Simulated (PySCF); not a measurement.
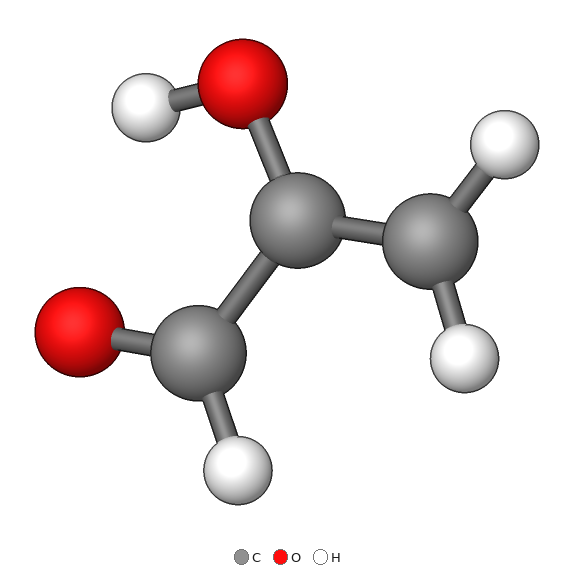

Simulated data, not a measurement (program: PySCF).

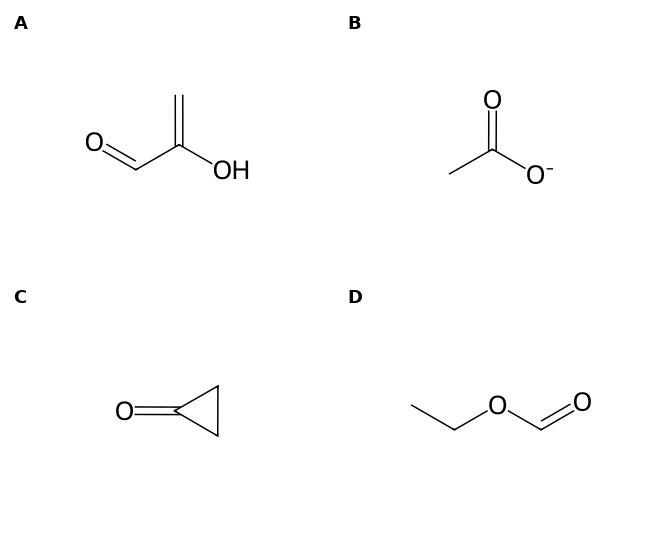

Question: Which structural formula matches the 3D model?

Answer: A, `C=C(O)C=O`.

Run times: 4 timed runs behind this (inputs of 7 to 11 atoms) took 12 to 21 s of wall time each, on one thread of Arm Neoverse V1 or Arm Neoverse V2. The hosts were shared, so the times are rough.
